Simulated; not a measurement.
# Binding across the interface in twisted 1T-MgBr2 bilayer, 21.79° (42 atoms)

How much energy holds the two parts of twisted 1T-MgBr2 bilayer, 21.79° (42 atoms) together, how does it fall off with distance, and how much does it hang on the functional?

Program: an electronic-structure code. Level of theory: Kohn-Sham DFT, revPBE+D3(BJ), PAW (set soft_2), plane waves. Results are calculated unless marked as measured.

### Step 1. Set-up

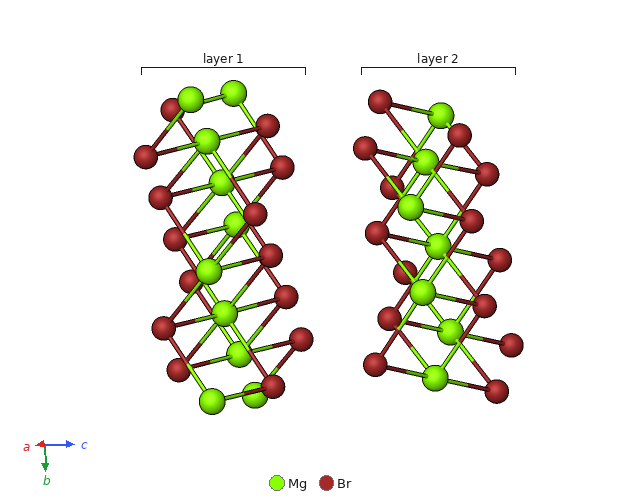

The cell as given, from the side, with the c axis across the page (magnesium green, bromine red). Some periodic images of atoms are drawn too.

The cell holds 42 atoms: 14 Mg and 28 Br. Its edges and angles: a = 10.107 Å, b = 10.107 Å, c = 21.120 Å, α = 90.0°, β = 90.0°, γ = 120.0°. It derives from MgBr2 (1T-MgBr2). 1T-MgBr2 (a = 3.82 Å) under 1T-MgBr2 (a = 3.82 Å), bilayer, commensurate cell of 7 unit cells a layer, twist 21.79 deg; facing planes 3.12 Å apart; 12 Å of vacuum; layers as built, displaced by a Gaussian of 0.01 Å. Regions: layer 1, 21 atoms (7 Mg and 14 Br); layer 2, 21 atoms (7 Mg and 14 Br). Vacuum lies along c.

### Step 2. Single point at the start

A single point comes first, to see the forces before anything moves.

input.yaml

```yaml
crystal:
  lattice:
    - [10.1068, 0.0, 0.0]
    - [-5.0534, 8.75275, 0.0]
    - [0.0, 0.0, 21.12]
  atoms:
    - { symbol: Mg, position: [0.99863, 0.99832, 0.35479] }
    - { symbol: Br, position: [0.19041, 0.23941, 0.42566] }
    - { symbol: Br, position: [0.2402, 0.04899, 0.2841] }
    - { symbol: Mg, position: [0.14548, 0.43048, 0.35488] }
    - { symbol: Br, position: [0.33161, 0.66551, 0.42669] }
    - { symbol: Br, position: [0.38159, 0.47447, 0.28342] }
    - { symbol: Mg, position: [0.28395, 0.85701, 0.35441] }
    - { symbol: Br, position: [0.47694, 0.0958, 0.42649] }
    - { symbol: Br, position: [0.5239, 0.90445, 0.284] }
    - { symbol: Mg, position: [0.4293, 0.28535, 0.35587] }
    - { symbol: Br, position: [0.61893, 0.5223, 0.42661] }
    - { symbol: Br, position: [0.66493, 0.33068, 0.28403] }
    - { symbol: Mg, position: [0.57185, 0.71595, 0.35493] }
    - { symbol: Br, position: [0.76228, 0.95373, 0.42543] }
    - { symbol: Br, position: [0.80872, 0.76043, 0.28424] }
    - { symbol: Mg, position: [0.71403, 0.14188, 0.35593] }
    - { symbol: Br, position: [0.90458, 0.37967, 0.42627] }
    - { symbol: Br, position: [0.95287, 0.18959, 0.28491] }
    - { symbol: Mg, position: [0.85566, 0.57051, 0.35442] }
    - { symbol: Br, position: [0.05018, 0.81217, 0.42639] }
    - { symbol: Br, position: [0.09742, 0.62091, 0.28439] }
    - { symbol: Mg, position: [0.55992, 0.21272, 0.64452] }
    - { symbol: Br, position: [0.79644, 0.40296, 0.71571] }
    - { symbol: Br, position: [0.74879, 0.16369, 0.57409] }
    - { symbol: Mg, position: [0.4147, 0.49513, 0.64455] }
    - { symbol: Br, position: [0.65279, 0.68709, 0.71649] }
    - { symbol: Br, position: [0.60635, 0.44717, 0.5736] }
    - { symbol: Mg, position: [0.70117, 0.92554, 0.64481] }
    - { symbol: Br, position: [0.93815, 0.11602, 0.71582] }
    - { symbol: Br, position: [0.89057, 0.87764, 0.57526] }
    - { symbol: Mg, position: [0.98627, 0.35381, 0.6448] }
    - { symbol: Br, position: [0.2241, 0.54379, 0.71631] }
    - { symbol: Br, position: [0.17671, 0.30622, 0.57335] }
    - { symbol: Mg, position: [0.84231, 0.63862, 0.64448] }
    - { symbol: Br, position: [0.0816, 0.82945, 0.71545] }
    - { symbol: Br, position: [0.03355, 0.59054, 0.57443] }
    - { symbol: Mg, position: [0.12796, 0.06781, 0.64405] }
    - { symbol: Br, position: [0.36656, 0.25657, 0.7157] }
    - { symbol: Br, position: [0.31754, 0.01856, 0.57338] }
    - { symbol: Mg, position: [0.27304, 0.78182, 0.64469] }
    - { symbol: Br, position: [0.5108, 0.97337, 0.71638] }
    - { symbol: Br, position: [0.4623, 0.73428, 0.57377] }
kpoints:
  mp_grid: { grid: [3, 3, 1] }
hamiltonian:
  xc: revpbe
  dispersion: d3bj
scf:
  occupations: { method: fixed }
output:
  forces: true
```

Launch:

```bash
$ dft run input.yaml --threads 4 --pin off --max-ram 15872MiB --backend cpu --events-out ev --progress --plain --runs-dir out
```

Numbers of over 12 decimals in the logs are rounded to 6 here.

Log:

```text
Engine: dft, aarch64-unknown-linux-gnu
Pseudopotentials: kind: paw
Pseudopotential: Mg, paw, valence charge 10, recommended cutoff 420 eV (normal), Mg.paw
Pseudopotential: Br, paw, valence charge 7, recommended cutoff 420 eV (normal), Br.paw
[... 5 lines on functional and potentials left out ...]
Crystal: 42 atoms, lattice volume = 1868.324 Å³
Basis set: ecut = 420 eV, 36491 PW (Γ), exchange–correlation on 144×144×288 points (8 copies of the dense FFT grid, shifted against one another)
Bands: 210, of which v1, the nominal top of the filled ones, is band 168 counted from 1 (167 counted from 0)
Symmetry: 1 space group operations
Space group: P1 (ITA 1), of the structure as read, at distance tolerance 1.2e-4 Å
k-points: 5 of 9 (time reversal used)
[... 7 lines on functional and potentials left out ...]
Initial density: superposition of atomic densities (neutral atoms: chi_scale 0, normalization atom), corrected by the library's trained network
Initial wavefunctions: pseudopotential atomic-orbital guess
Functional: x = revpbe(κ = 1.245, μ = 0.219515), c = pbe(β = 0.066725)
SCF iter   1: F=—  HF=-105097.450933 eV  |F-HF|=—  |Δ(HF+E_count)|=         —  Δρ=1.39e-3  dr2=3.42e-2  ethr=1.77e-3  ⟨swp⟩=6.6  Hψ=3681  notcnv=0  defer=193
preconditioner: auto → Resta (q_TF=auto, 2.050 Å⁻¹)  ε∞=2.2  [insulator: Δε(μ)=4.766 eV  Ē_g=11.759 eV  n_scr=270 (ndim 8)  ℏωp=12.9 eV  f_vac=0.418  ε∞_Penn≈2.2  vacuum switching on, ρ_ref=1.0e-2 e/Å³]
SCF iter   2: F=—  HF=-105097.467047 eV  |F-HF|=—  |Δ(HF+E_count)|=   1.61e-2  Δρ=6.64e-4  dr2=5.69e-3  ethr=1.02e-5  ⟨swp⟩=4.6  Hψ=2283  notcnv=0  defer=200
SCF iter   3: F=—  HF=-105097.468851 eV  |F-HF|=—  |Δ(HF+E_count)|=   1.80e-3  Δρ=2.66e-4  dr2=1.20e-3  ethr=1.69e-6  ⟨swp⟩=2.0  Hψ=1390  notcnv=0  defer=200
SCF iter   4: F=—  HF=-105097.469648 eV  |F-HF|=—  |Δ(HF+E_count)|=   7.97e-4  Δρ=5.37e-5  dr2=6.22e-5  ethr=3.58e-7  ⟨swp⟩=2.0  Hψ=1306  notcnv=0  defer=200
SCF iter   5: F=—  HF=-105097.469823 eV  |F-HF|=—  |Δ(HF+E_count)|=   1.76e-4  Δρ=1.22e-5  dr2=2.47e-6  ethr=1.85e-8  ⟨swp⟩=2.0  Hψ=1610  notcnv=0  defer=197
SCF iter   6: F=—  HF=-105097.469830 eV  |F-HF|=—  |Δ(HF+E_count)|=   6.57e-6  Δρ=2.85e-6  dr2=5.04e-7  ethr=7.35e-10  ⟨swp⟩=2.0  Hψ=1646  notcnv=0  defer=197
SCF iter   7: F=-105097.469830 eV  HF=-105097.469830 eV  |F-HF|=2.72e-8  |Δ(HF+E_count)|=   8.31e-8  Δρ=9.45e-7  dr2=5.91e-8  ethr=2.98e-11  ⟨swp⟩=3.0  Hψ=3848  notcnv=0
SCF 1 converged in 7 iterations: F = -105097.469830 eV  dr2 = 5.91e-8
  greatest PAW one-centre occupation: 1.000 electrons in one spin orbital (limit 2), on the Mg atom at site 15 (counted from 0), in its partial waves of l = 0
SCF converged after 7 iterations
Free energy (F): -105097.469830 eV
Harris-Foulkes:  -105097.469830 eV  (|F-HF|=2.72e-8)
Internal energy: -105097.469830 eV  (E = F + TS)
E sigma→0 (E₀):  -105097.469830 eV
Fermi energy:    -1.209758 eV
--- Per-component energies (eV) ---
  E_band       = -6942.588463
  E_kinetic    = 4828.206939
  E_local      = -117490.981285  (includes V_loc(G=0)·N_el)
  E_nonlocal   = 3296.721155
  E_hartree    = 53289.064166
  E_xc         = -7842.759144
  E_vxc        = -3440.842679  (∫ρ·V_xc dr)
  E_paw        = -67143.690268  (= ΣΔE_a)
  E_vpaw       = -713.819251  (= ΣTr[D̂ρ^β])
  E_aug_tail   = -0.000110  (compensation charges beyond the density's cutoff)
  E_ewald      = 25986.798451
  E_disp       = -19.378558  (pairwise vdW)
  E_core_change = -1.451176  (= ΣΔE_core)
  E_smearing   = -0.000000  (= −TS)
  E_closure    = -0.000000  (closes the sum)
  Σ components = -105097.469830   (vs F -105097.469830, Δ=0.00e0)
--- Forces (eV/Å), atoms counted from 1 ---
  atom   1  Mg     0.10028706     0.09300214     0.04156489
  atom   2  Br     0.14158254    -0.18534013    -0.33557574
  atom   3  Br    -0.05617731    -0.04634808    -0.16049323
  atom   4  Mg    -0.03258523    -0.05857860     0.02942466
  atom   5  Br    -0.07223003    -0.01638945    -0.24959263
  atom   6  Br    -0.01127818     0.08200789    -0.07515375
  atom   7  Mg     0.10152273     0.05437631     0.11807557
  atom   8  Br     0.10813176    -0.00252784    -0.08388906
  atom   9  Br    -0.01350928    -0.00553068    -0.12720014
  atom  10  Mg    -0.04841689     0.00635910    -0.00353416
  atom  11  Br    -0.08224802     0.26260161    -0.46303393
  atom  12  Br     0.05821487     0.06363061    -0.13605066
  atom  13  Mg    -0.03019283    -0.14722237     0.05919111
  atom  14  Br    -0.01584451    -0.09970704     0.17701130
[...]
atom  41  Br    -0.01318852     0.00520306     0.05043379
  atom  42  Br     0.18650236     0.08414608     0.18826636
  max |Σ_I F_I| component: 4.49e-6 eV/Å
```

Wall time 62 s (4 threads of Arm Neoverse V1, shared host); peak memory 5.9 GiB; 4.1 min of CPU time.

The r.m.s. force at the start is 0.11 eV/Å.

### Step 3. Relaxation

The atoms are relaxed in the fixed cell, aiming at the force tolerance of the input.

input.yaml

```yaml
crystal:
  lattice:
    - [10.1068, 0.0, 0.0]
    - [-5.0534, 8.75275, 0.0]
    - [0.0, 0.0, 21.12]
  atoms:
    [... the 42 atom lines of step 2 ...]
kpoints:
  mp_grid: { grid: [3, 3, 1] }
hamiltonian:
  xc: revpbe
  dispersion: d3bj
scf:
  occupations: { method: fixed }
output:
  forces: true
relax:
  f_tol: 0.05
  max_steps: 120
```

Log:

```text
[...]
Crystal: 42 atoms, lattice volume = 1868.324 Å³
Basis set: ecut = 420 eV, 36491 PW (Γ), exchange–correlation on 144×144×288 points (8 copies of the dense FFT grid, shifted against one another)
Bands: 210, of which v1, the nominal top of the filled ones, is band 168 counted from 1 (167 counted from 0)
Symmetry: 1 space group operations
[...]
k-points: 5 of 9 (time reversal used)
[...]
SCF iter   1: F=—  HF=-105097.450934 eV  |F-HF|=—  |Δ(HF+E_count)|=         —  Δρ=1.39e-3  dr2=3.42e-2  ethr=1.77e-3  ⟨swp⟩=6.6  Hψ=3681  notcnv=0  defer=193
[...]
SCF iter   6: F=-105097.469830 eV  HF=-105097.469830 eV  |F-HF|=2.14e-7  |Δ(HF+E_count)|=   6.55e-6  Δρ=2.82e-6  dr2=4.95e-7  ethr=7.40e-10  ⟨swp⟩=1.2  Hψ=2730  notcnv=0
SCF 1 converged in 6 iterations: F = -105097.469830 eV  dr2 = 4.95e-7
[...]
relax step   1: F+E_penalty+E_count = -105097.46982967 eV  Δ(F+E_penalty+E_count) = +0.000e0 eV  max|allowed force component| = 4.629e-1 eV/Å  Δτ_max = 0.0000 Å  (6 SCF iters, dr2 threshold 6.25e-5 eV, accepted)
[...]
relax step   2: F+E_penalty+E_count = -105097.66041386 eV  Δ(F+E_penalty+E_count) = -1.906e-1 eV  max|allowed force component| = 4.211e-1 eV/Å  Δτ_max = 0.1943 Å  (5 SCF iters, dr2 threshold 1.34e-5 eV, accepted)
[...]
relax step   3: F+E_penalty+E_count = -105097.80206379 eV  Δ(F+E_penalty+E_count) = -1.416e-1 eV  max|allowed force component| = 3.612e-2 eV/Å  Δτ_max = 0.1064 Å  (5 SCF iters, dr2 threshold 1.11e-5 eV, accepted)
[...]
relax step   4: F+E_penalty+E_count = -105097.80206805 eV  Δ(F+E_penalty+E_count) = -4.259e-6 eV  max|allowed force component| = 3.651e-2 eV/Å  Δτ_max = 0.0000 Å  (4 SCF iters, accepted)
SCF converged after 4 iterations
Free energy (F): -105097.802068 eV
[...]
Internal energy: -105097.802068 eV  (E = F + TS)
E sigma→0 (E₀):  -105097.802068 eV
Fermi energy:    -1.341970 eV
[...]
--- Forces (eV/Å), atoms counted from 1 ---
  atom   1  Mg    -0.00189967    -0.00208016     0.00810340
  atom   2  Br     0.00027547     0.00350095     0.00228600
  atom   3  Br    -0.00236240     0.00036811    -0.01410158
  atom   4  Mg    -0.00475591     0.00207600     0.00159978
  atom   5  Br    -0.00228962    -0.00349185    -0.00723792
  atom   6  Br     0.00021793     0.00106444    -0.01985878
  atom   7  Mg     0.00213794    -0.00016458     0.00836582
  atom   8  Br     0.00309544     0.00026603    -0.01923197
  atom   9  Br     0.00167417    -0.00170236    -0.01718798
  atom  10  Mg     0.00286297    -0.00087642    -0.00751937
  atom  11  Br     0.00255471    -0.00093180     0.00812128
  atom  12  Br    -0.00326025    -0.00441871    -0.01797086
  atom  13  Mg     0.00691863     0.00499814     0.00026367
  atom  14  Br    -0.00367149     0.00369466    -0.03443040
[...]
atom  41  Br     0.00009547     0.00208117     0.01660976
  atom  42  Br    -0.00145435     0.00284774     0.01054830
  max |Σ_I F_I| component: 1.06e-5 eV/Å
--- Relaxed structure (4 steps of the walk, 4 accepted, 0 SCFs on fresh bases) ---
  F+E_penalty+E_count = -105097.80206805 eV   max|allowed force component| = 3.651e-2 eV/Å
  atoms:
    - { symbol: Mg, position: [0.999165, 0.998259, 0.348613] }
    - { symbol: Br, position: [0.191637, 0.236123, 0.418508] }
    - { symbol: Br, position: [0.238053, 0.046103, 0.276054] }
    - { symbol: Mg, position: [0.142356, 0.427538, 0.347758] }
[...]
- { symbol: Br, position: [0.465132, 0.734857, 0.580470] }
```

Wall time 3 min (4 threads); peak memory 5.9 GiB.

The relaxation converged after 4 steps, 0.332 eV below its start, with a largest force component of 0.037 eV/Å.

(Part 1 of 3 ends here.)

[Logs are printed without paths, hosts, clocks, repeated set-up lines and the standing remarks that a program may print on its own settings, such as how far it seeks lower states.]

[Hosts, paths, dates, database ids (printed as entryN), source tags and the programs' standing remarks are cut or masked in the printed files.]
